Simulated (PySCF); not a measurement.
**C2H4P+ (SMILES C1=C[PH2+]1): levels of theory compared**

Wanted: a comparison of 3 runs (HF/def2-mTZVPP, HF/6-311+G*) of C2H4P+. 

The results are computed with PySCF 2.14.0.

3 further runs of the same task are left out: 1 for a faulty analytic Hessian, 1 that didn't finish, 1 set aside as unsound or not needed.

**1. The system as given**

C2H4P+ has 7 atoms, charge +1, and is taken as a singlet. As SMILES, `C1=C[PH2+]1`. The coordinates come from a GFN2-xTB relaxation.

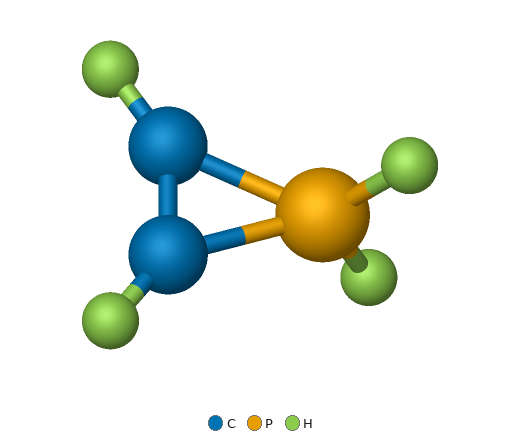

The structure, seen from a chosen angle (carbon blue, phosphorus amber, hydrogen green).

**2. The stability of the SCF solution at HF/def2-mTZVPP (density fitting with cc-pvqz-jkfit) (run 1)**

job.py

```python
from pyscf import gto

system = gto.M(
    atom='''
C
C 1 1.327941
P 2 1.782427 1 68.13592
H 1 1.072233 2 144.78762 3 179.73107
H 2 1.072253 1 144.89185 4 -0.4492
H 3 1.379815 2 118.78875 5 77.8421
H 3 1.380029 6 117.73989 1 -154.58298
''',
    charge=1,
    symmetry=True,
    max_memory=1860,
    basis='def2-mtzvpp',
    verbose=4,
    spin=0,
)

hf = system.RHF()
hf = hf.density_fit(auxbasis='cc-pvqz-jkfit')
hf.kernel()

e_final = hf.e_tot
print('E(%s) = %.9f' % ('HF', e_final))
mo_i, mo_e, stable_i, stable_e = hf.stability(internal=True, external=True, return_status=True)
print('stable: internal', stable_i, 'external', stable_e)
```

Command:

```console
$ OMP_NUM_THREADS=1 python job.py
```

Output:

```text
PySCF version 2.14.0

[... 66 lines left out ...]
converged SCF energy = -418.488673737652
[... 7 lines left out ...]
stable: internal True external True
```

Run time: 19 s. Hardware: 1 thread of Arm Neoverse V2, shared host; peak memory 0.17 GiB.

**3. The stability of the SCF solution at HF/6-311+G(d) (density fitting with cc-pvqz-jkfit) (run 2)**

run.py

```python
# C1=C[PH2+]1
from pyscf import gto, scf

mol = gto.M(
    atom='''
C
C 1 1.327941
P 2 1.782427 1 68.13592
H 1 1.072233 2 144.78762 3 179.73107
H 2 1.072253 1 144.89185 4 -0.4492
H 3 1.379815 2 118.78875 5 77.8421
H 3 1.380029 6 117.73989 1 -154.58298
''',
    charge=1,
    basis='6-311+g*',
    max_memory=1860,
    symmetry=True,
    verbose=4,
)

mf = scf.RHF(mol)
mf = mf.density_fit(auxbasis='cc-pvqz-jkfit')
mf.kernel()

etot = mf.e_tot
print(f'total energy: {etot:.8f} hartree')
mo_i, mo_e, stable_i, stable_e = mf.stability(internal=True, external=True, return_status=True)
print('stable: internal', stable_i, 'external', stable_e)
```

Command:

```console
$ OMP_NUM_THREADS=1 python run.py
```

Output:

```text
PySCF version 2.14.0

[... 66 lines left out ...]
converged SCF energy = -418.470510335008
total energy: -418.47051034 hartree
[... 6 lines left out ...]
stable: internal True external True
```

Wall time 17 s (1 thread of Arm Neoverse V2, shared host); peak memory 0.16 GiB.

**4. The stability of the SCF solution at HF/def2-mTZVPP (density fitting with cc-pvqz-jkfit, Cartesian functions) (run 3)**

input.py

```python
from pyscf import gto, scf

mol = gto.M(
    atom='''
C
C 1 1.327941
P 2 1.782427 1 68.13592
H 1 1.072233 2 144.78762 3 179.73107
H 2 1.072253 1 144.89185 4 -0.4492
H 3 1.379815 2 118.78875 5 77.8421
H 3 1.380029 6 117.73989 1 -154.58298
''',
    basis='def2-mtzvpp',
    symmetry=True,
    cart=True,
    charge=1,
    max_memory=1860,
    verbose=4,
)

mf = scf.RHF(mol)
mf = mf.density_fit(auxbasis='cc-pvqz-jkfit')
mf.DIIS = scf.ADIIS
mf.damp = 0.6
mf.diis_start_cycle = 5
mf.kernel()

etot = mf.e_tot
print('Final energy', etot)
mo_i, mo_e, stable_i, stable_e = mf.stability(internal=True, external=True, return_status=True)
print('stable: internal', stable_i, 'external', stable_e)
```

Command:

```console
$ OMP_NUM_THREADS=1 python input.py
```

Output:

```text
PySCF version 2.14.0

[... 79 lines left out ...]
converged SCF energy = -418.489243722224
Final energy -418.4892437222243
[... 6 lines left out ...]
stable: internal True external True
```

It took 29 s on 1 thread of Arm Neoverse V2, shared host; peak memory 0.17 GiB.

**5. The series**

| run | level | Cartesian functions | solver | energy (Eh) | HOMO energy (eV) | LUMO energy (eV) | HOMO–LUMO gap (eV) | wall time |
| --- | --- | --- | --- | --- | --- | --- | --- | --- |
| 1 | HF/def2-mTZVPP (density fitting with cc-pvqz-jkfit) | no | DIIS | -418.488674 | -17.51 | -2.81 | 14.70 | 19 s |
| 2 | HF/6-311+G* (density fitting with cc-pvqz-jkfit) | no | DIIS | -418.470510 | -17.51 | -3.07 | 14.43 | 17 s |
| 3 | HF/def2-mTZVPP (density fitting with cc-pvqz-jkfit, Cartesian functions) | yes | ADIIS | -418.489244 | -17.51 | -2.81 | 14.70 | 29 s |

**6. Outcome**

| quantity | value |
| --- | --- |
| run 3: total energy | -418.48924 Eh |
| run 3: HOMO energy | -17.51 eV |
| run 3: LUMO energy | -2.81 eV |
| run 3: HOMO–LUMO gap | 14.70 eV |

In words: The HOMO–LUMO gap runs from 14.43 eV (HF/6-311+G*) to 14.70 eV (HF/def2-mTZVPP). All runs together took 65 s, the longest 29 s.
